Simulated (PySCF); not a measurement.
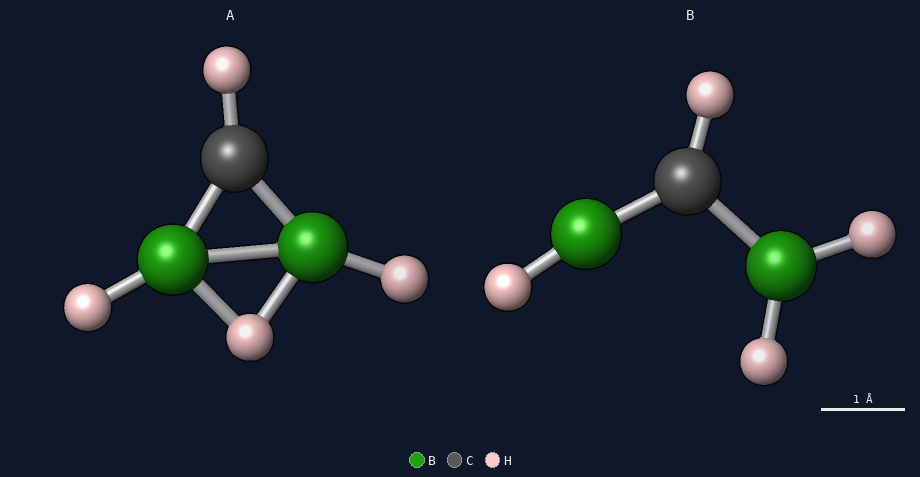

Two geometries of CH4B2, drawn at one scale. One is the start of a relaxation, the other its converged end. The picture is a ball-and-stick view, seen face on.

Theory: RKS PBE0-D4/def2-TZVP, density fitting in PySCF 2.14.0. 

> Which of the two is the end point?

Structure A is the relaxed one. Over 20 geometry steps the energy falls by 23.3 kcal/mol. The largest move after the best rigid fit is that of an H atom, 0.72 Å. By element the largest moves are H 0.72 Å, B 0.65 Å, C 0.29 Å. Among the contacts that change: B–H 2.659 → 1.330 Å, B–B 2.406 → 1.707 Å, B–H 1.173 → 1.329 Å, B–C 1.533 → 1.433 Å. New bonds form, among them: B–B (2.41 → 1.71 Å), B–H (2.66 → 1.33 Å). Bond angles that change, for instance: B–C–B 110.8° → 73.1°, C–B–H 119.1° → 150.6°, B–C–H 117.2° → 143.4°.

The PBE0-D4/def2-TZVP relaxation behind this (7 atoms in its input) took 2.2 min of wall time on 2 threads of Intel Xeon at 2.6 GHz. The host was shared with other jobs.
